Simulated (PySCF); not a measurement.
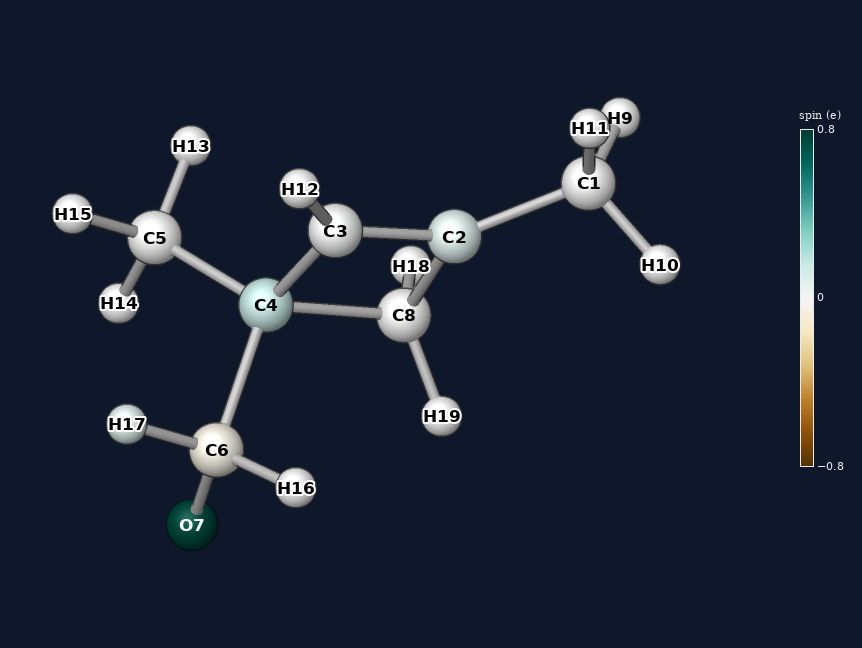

Atoms are coloured by their Mulliken spin populations. The species is neutral and a spin doublet. Computed geometry: GFN2-xTB optimisation. No frequency run is at hand to confirm it as a minimum. Method: UKS B3LYP, pcH-1 on C H O, non-relativistic (PySCF 2.14.0).

Question: Which atom carries the largest spin population?

Answer: O7 (0.76 e).

Question: Which atom has the lowest spin population?

Answer: C6 (−0.05 e); a negative value comes from spin polarisation.

List the Mulliken spin populations.

```tsv
atom	value (e)
C1	0.00
C2	0.07
C3	0.00
C4	0.15
C5	0.00
C6	−0.05
O7	0.76
C8	0.00
H9	0.00
H10	0.01
H11	0.00
H12	0.00
H13	0.01
H14	0.00
H15	0.00
H16	0.00
H17	0.06
H18	0.00
H19	0.00
```

The run warned: orbitally degenerate or nearly so: second-order g, spin-orbit hyperfine and D do not apply.

Mulliken values depend strongly on the basis set.

Cost: the PySCF run behind this (19 atoms in its input) took 86 s (wall time) on one thread of AMD EPYC 7B13, with a peak memory of 0.96 GiB. The host was shared with other jobs.
